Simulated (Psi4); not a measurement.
**C₃H₄F₂: single-point calculation**

C₃H₄F₂, computed with HF/6-31G*, RHF (Psi4 1.11).

The geometry comes from this level: PBE0-D4/def2-TZVP.

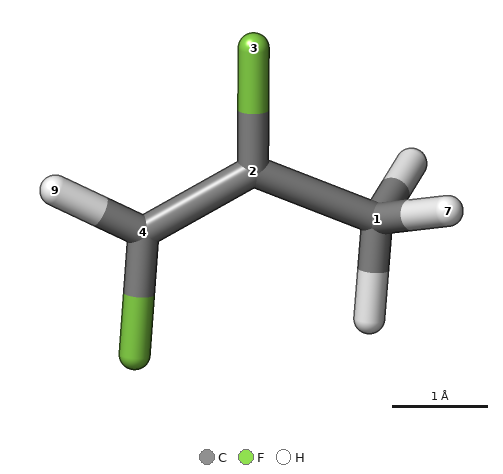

**Figure 1.** The structure (stick view, seen at a tilt; atoms are numbered from 1 in the order of the input).

### Input file (run.py)
```python
import psi4

psi4.set_memory('1600 MB')
psi4.set_num_threads(1)
psi4.set_output_file('psi4.out', False)

mol = psi4.geometry("""
0 1
C     -0.083600    -0.905600    -0.707100
C      0.463600     0.193800     0.110900
F      1.803900     0.306600     0.067200
C     -0.190800     1.061800     0.864700
F     -1.525900     1.018200     0.962800
H     -1.168900    -0.934100    -0.623300
H      0.324300    -1.864700    -0.376800
H      0.189000    -0.770100    -1.757300
H      0.276900     1.847900     1.441900
units angstrom
symmetry c1
""")

psi4.set_options(dict(basis='6-31G*', puream=True, scf_type='df', df_basis_scf='cc-pvqz-jkfit'))

E = psi4.energy('hf', molecule=mol)
print(f'hf energy: {E:.10f} Eh')
for k, v in sorted(psi4.core.scalar_variables().items()):
    print(f'{k:45s} {v:18.10f}')
```

Run on 1 thread of Intel Xeon @ 2.50GHz (Skylake/Cascade Lake), 16 GiB of memory available, shared host.

Launched with:
```bash
python run.py
```

### Log
```
Psi4 1.11 release

   => Loading Basis Set <=

    Name: 6-31G*
    Role: ORBITAL
    Keyword: BASIS

         ---------------------------------------------------------
                                   SCF
                              RHF Reference
                        1 Threads,   1525 MiB Core
         ---------------------------------------------------------

  ==> Geometry <==

    Molecular point group: c1
    Full point group: C1

    Geometry (in Angstrom), charge = 0, multiplicity = 1:

       Center              X                  Y                   Z               Mass
    ------------   -----------------  -----------------  -----------------  -----------------
         C           -0.175493717089    -1.259762351046    -0.982187560151    12.000000000000
         C            0.371706282911    -0.160362351046    -0.164187560151    12.000000000000
         F            1.712006282911    -0.047562351046    -0.207887560151    18.998403162730
         C           -0.282693717089     0.707637648954     0.589612439849    12.000000000000
         F           -1.617793717089     0.664037648954     0.687712439849    18.998403162730
         H           -1.260793717089    -1.288262351046    -0.898387560151     1.007825032230
         H            0.232406282911    -2.218862351046    -0.651887560151     1.007825032230
         H            0.097106282911    -1.124262351046    -2.032387560151     1.007825032230
         H            0.185006282911     1.493737648954     1.166812439849     1.007825032230

  Running in c1 symmetry.

  Rotational constants: A =      0.30234  B =      0.12722  C =      0.09107 [cm^-1]
  Rotational constants: A =   9063.84334  B =   3814.08041  C =   2730.08829 [MHz]
  Nuclear repulsion =  172.975178843140895

  Charge       = 0
  Multiplicity = 1
  Electrons    = 40
  Nalpha       = 20
  Nbeta        = 20

  ==> Algorithm <==

  SCF Algorithm Type is DF.
  DIIS enabled.
  MOM disabled.
  Fractional occupation disabled.
  Guess Type is SAD.
  Energy threshold   = 1.00e-06
  Density threshold  = 1.00e-06
  Integral threshold = 1.00e-12

  ==> Primary Basis <==

  Basis Set: 6-31G*
    Blend: 6-31G*
    Number of shells: 38
    Number of basis functions: 78
    Number of Cartesian functions: 83
    Spherical Harmonics?: true
    Max angular momentum: 2

   => Loading Basis Set <=

    Name: CC-PVQZ-JKFIT
    Role: JKFIT
    Keyword: DF_BASIS_SCF

  ==> Integral Setup <==

  DFHelper Memory: AOs need 0.038 GiB; user supplied 1.118 GiB.
  SCF_SUBTYPE=INCORE selected. In-core MEM_DF algorithm will be used.
  Using in-core AOs.

  ==> MemDFJK: Density-Fitted J/K Matrices <==

    J tasked:                   Yes
    K tasked:                   Yes
    wK tasked:                   No
    Memory [MiB]:              1144
    Algorithm:                 Core
    Schwarz Cutoff:           1E-12
    Mask sparsity (%):       1.2163
    Fitting Condition:        1E-10

   => Auxiliary Basis Set <=

  Basis Set: CC-PVQZ-JKFIT
    Blend: CC-PVQZ-JKFIT
    Number of shells: 192
    Number of basis functions: 734
    Number of Cartesian functions: 974
    Spherical Harmonics?: true
    Max angular momentum: 5

  Minimum eigenvalue in the overlap matrix is 3.2521214641E-03.
  Reciprocal condition number of the overlap matrix is 6.7940220957E-04.
    Using symmetric orthogonalization.

  ==> Pre-Iterations <==

  SCF Guess: Superposition of Atomic Densities via on-the-fly atomic UHF (no occupation information).

   -------------------------
    Irrep   Nso     Nmo
   -------------------------
     A         78      78
   -------------------------
    Total      78      78
   -------------------------

  ==> Iterations <==

                           Total Energy        Delta E     RMS |[F,P]|

   @DF-RHF iter SAD:  -313.96156679211992   -3.13962e+02   0.00000e+00
   @DF-RHF iter   1:  -314.69709797438065   -7.35531e-01   4.48942e-03 ADIIS/DIIS
   @DF-RHF iter   2:  -314.75630886107712   -5.92109e-02   1.74276e-03 ADIIS/DIIS
   @DF-RHF iter   3:  -314.76376109759855   -7.45224e-03   5.29306e-04 ADIIS/DIIS
   @DF-RHF iter   4:  -314.76475334080214   -9.92243e-04   1.29581e-04 ADIIS/DIIS
   @DF-RHF iter   5:  -314.76482510488609   -7.17641e-05   3.41963e-05 DIIS
   @DF-RHF iter   6:  -314.76483065485206   -5.54997e-06   8.37024e-06 DIIS
   @DF-RHF iter   7:  -314.76483110578062   -4.50929e-07   2.23134e-06 DIIS
   @DF-RHF iter   8:  -314.76483113403572   -2.82551e-08   9.95851e-07 DIIS
  Energy and wave function converged.

  ==> Post-Iterations <==

    Orbital Energies [Eh]
    ---------------------

    Doubly Occupied:

       1A    -26.307499     2A    -26.306708     3A    -11.329056
       4A    -11.316637     5A    -11.238882     6A     -1.626599
       7A     -1.621199     8A     -1.084060     9A     -0.973842
      10A     -0.818392    11A     -0.756111    12A     -0.729806
      13A     -0.703730    14A     -0.678560    15A     -0.662220
      16A     -0.615661    17A     -0.581191    18A     -0.567269
      19A     -0.542660    20A     -0.362841

    Virtual:

      21A      0.189316    22A      0.251146    23A      0.271591
      24A      0.305935    25A      0.318794    26A      0.325083
      27A      0.406347    28A      0.481732    29A      0.587134
      30A      0.712548    31A      0.719753    32A      0.788798
      33A      0.821094    34A      0.828614    35A      0.861141
      36A      0.881685    37A      0.884996    38A      1.005368
      39A      1.088053    40A      1.128005    41A      1.161292
      42A      1.209610    43A      1.232463    44A      1.295996
      45A      1.492213    46A      1.516360    47A      1.520793
      48A      1.545963    49A      1.599287    50A      1.616803
      51A      1.696411    52A      1.723351    53A      1.736908
      54A      1.813123    55A      2.011376    56A      2.041034
      57A      2.073190    58A      2.085469    59A      2.122707
      60A      2.131965    61A      2.233981    62A      2.275879
      63A      2.285950    64A      2.333074    65A      2.392611
      66A      2.492547    67A      2.496419    68A      2.546627
      69A      2.570203    70A      2.628897    71A      2.790959
      72A      2.841181    73A      2.873393    74A      2.930499
      75A      3.244854    76A      3.314662    77A      3.462210
      78A      3.599024

    Final Occupation by Irrep:
              A
    DOCC [    20 ]
    NA   [    20 ]
    NB   [    20 ]

  @DF-RHF Final Energy:  -314.76483113403572

   => Energetics <=

    Nuclear Repulsion Energy =            172.9751788431408954
    One-Electron Energy =                -777.8340088600532454
    Two-Electron Energy =                 290.0939988828766900
    Total Energy =                       -314.7648311340357168

Computation Completed

Properties will be evaluated at   0.000000,   0.000000,   0.000000 [a0]

Properties computed using the SCF density matrix

 Multipole Moments:

 ------------------------------------------------------------------------------------
     Multipole            Electronic (a.u.)      Nuclear  (a.u.)        Total (a.u.)
 ------------------------------------------------------------------------------------

 L = 1.  Multiply by 2.5417464519 to convert [e a0] to [Debye]
 Dipole X            :          0.7607293           -0.7884857           -0.0277564
 Dipole Y            :          3.3348904           -3.5230052           -0.1881147
 Dipole Z            :          2.5709026           -2.7174307           -0.1465281
 Magnitude           :                                                    0.2400584

 ------------------------------------------------------------------------------------

	total time  =          2 seconds =       0.03 minutes
```

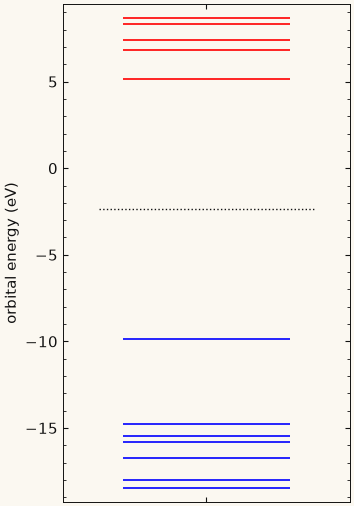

**Figure 2.** Orbital energies near the frontier; the dotted line parts filled from empty levels, and levels within 0.02 eV of each other stand side by side. Highest filled −9.87 eV, lowest empty 5.15 eV, 15.02 eV apart.

### Results in brief

| quantity | value |
| --- | --- |
| outcome | converged |
| total energy | −314.764831 hartree |
| basis functions | 78 |
| HOMO | −9.87 eV |
| LUMO | 5.15 eV |
| dipole moment | 0.61 D |
| wall time | 2.6 s |
| peak memory | 0.23 GiB |
